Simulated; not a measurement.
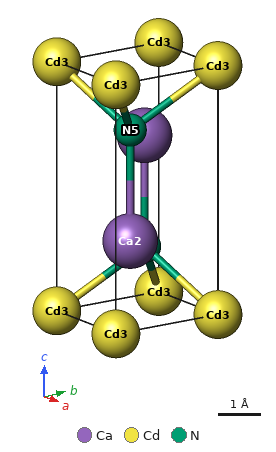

This is the input geometry for a relaxation of a crystal of Ca2CdN2 (built on the EuMn2P2 type). A ball-and-stick model of the cell of the calculation, seen slightly off an axis.

Case: EuMn2P2 type (P-3m1, No. 164).

These are results of an electronic-structure code, DFT PBE, scalar-relativistic, plane waves, PAW, not measurements.

Input
```yaml
crystal:
  lattice:
    - [3.9730881737, 0.0, 0.0]
    - [-1.9865440868, 3.4407952899, 0.0]
    - [0.0, 0.0, 6.1397991906]
  atoms:
    - { symbol: Ca, position: [0.3333333333, 0.6666666667, 0.6838754709] }
    - { symbol: Ca, position: [0.6666666667, 0.3333333333, 0.3161245291] }
    - { symbol: Cd, position: [0.0, 0.0, 0.0] }
    - { symbol: "N", position: [0.3333333333, 0.6666666667, 0.2379721807] }
    - { symbol: "N", position: [0.6666666667, 0.3333333333, 0.7620278193] }
basis:
  ecutwfc: 420
kpoints:
  mp_grid: { grid: [12, 12, 6] }
hamiltonian:
  xc: pbe
scf:
  occupations: { method: gaussian, width: 0.01 }
output:
  forces: true
  stress: true
  eigenvalues: true
relax:
  adjacent_minimum: "off"
  f_tol: 0.01
  max_steps: 80
  cell: { stress_tol: 0.05 }
```

Command:
```bash
dft run input.yaml --threads 1 --pin off --max-ram 2560MiB --backend cpu --events-out ev --progress --plain --runs-dir out
```

Q: Predict the outcome.

A: The largest moves relative to the cell, 0.009 Å, are those of N4 and N5. N4 goes along +c. By element the largest moves are N 0.009 Å, Ca 0.008 Å. Cd stays in place. Cell: a = b 3.973 → 4.003 Å (+0.8 %), c 6.140 → 6.025 Å (−1.9 %). Volume −0.4 %. Some distances before and after: Ca1–N4 2.738 → 2.686 Å, Ca1–Cd3 3.005 → 2.989 Å, Ca1–N5 2.344 → 2.355 Å, Ca1–Ca2 3.219 → 3.213 Å. The space group stays P-3m1 (No. 164). Over 4 accepted moves (5 points after the start) the energy falls by 3.5 meV per cell of the calculation. The largest force component goes from 0.029 to 0.0032 eV/Å. The pressure goes from 0.08 to 0.01 GPa. The SCF was repeated once at an unchanged geometry on a basis and grid sized afresh for the cell, which shifted the energy by 0.2 meV per cell of the calculation at most.

The structure at the end:

```
CELL_PARAMETERS angstrom
4.00308 0.00000 0.00000
-2.00154 3.46677 0.00000
0.00000 0.00000 6.02505
ATOMIC_POSITIONS crystal
Ca 0.33333 0.66667 0.68528
Ca 0.66667 0.33333 0.31472
Cd 0.00000 0.00000 0.00000
N 0.33333 0.66667 0.23953
N 0.66667 0.33333 0.76047
```

The end point in the same view:

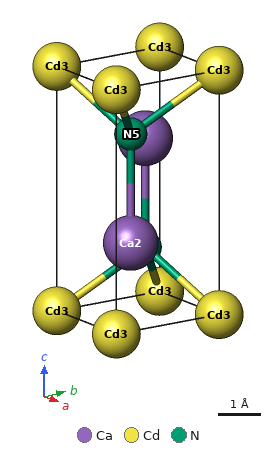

Run time: the PBE cell relaxation behind this (5 atoms in its input) took 88 s (wall time) on one thread of Arm Neoverse V1, with a peak memory of 0.48 GiB. The host was shared with other jobs. The program was a development build.
